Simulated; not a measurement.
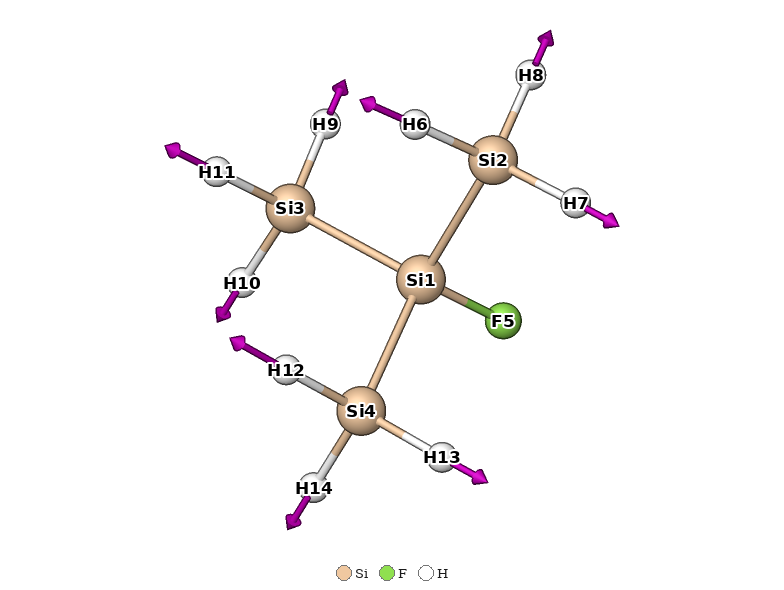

The arrows show one normal mode. Harmonic vibrations computed with RKS PBE0-D4/def2-TZVP at a stationary point of the same level.

Q: Describe the motion.

A: Mostly in-phase stretching of 9 Si–H bonds.

Q: At what wavenumber does it lie?

A: 2215 cm⁻¹; it is mode 30 of 36 counted from the lowest.

Cost: the PBE0-D4/def2-TZVP vibrational analysis behind this (14 atoms in its input) needed 3 min on one NVIDIA H100 GPU, with 4 threads of AMD EPYC 7R13. The host and GPU were shared, and the program was a development build.
